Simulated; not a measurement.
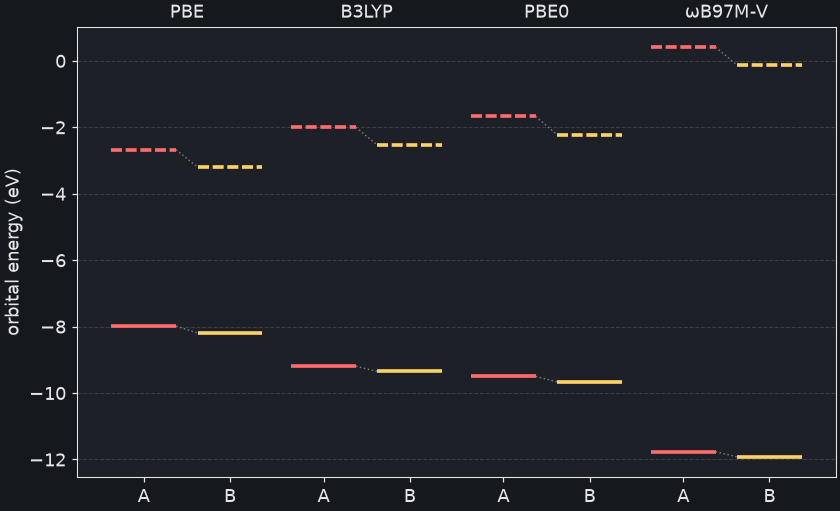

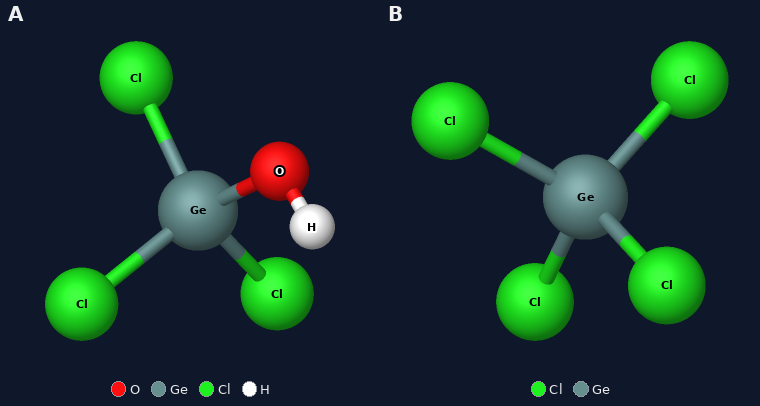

One change: A, GeHOCl₃ (SMILES [OH][Ge]([Cl])([Cl])[Cl]), becomes B, GeCl₄ (SMILES [Cl][Ge]([Cl])([Cl])[Cl]). OH on Ge is replaced by Cl. HOMO (solid) and LUMO (dashed) computed in def2-TZVPP at PBE0-D4/def2-TZVP geometries, both minima by their frequencies, gas phase. Empty levels above zero depend strongly on the basis.

Question: What does the change do to HOMO and LUMO?

Answer: PBE: the HOMO falls by 0.21 eV, the LUMO falls by 0.53 eV, and the separation goes from 5.31 to 5.00 eV. B3LYP: the HOMO falls by 0.16 eV, the LUMO falls by 0.54 eV, and the separation goes from 7.19 to 6.81 eV. PBE0: the HOMO falls by 0.16 eV, the LUMO falls by 0.56 eV, and the separation goes from 7.83 to 7.43 eV. ωB97M-V: the HOMO falls by 0.16 eV, the LUMO falls by 0.54 eV, and the separation goes from 12.18 to 11.79 eV.

Question: Do the functionals agree on the effect?

Answer: They agree on the direction for both levels; the HOMO shift lies between −0.21 and −0.16 eV and the LUMO shift between −0.56 and −0.53 eV, while the separations themselves differ by up to 6.9 eV between functionals.
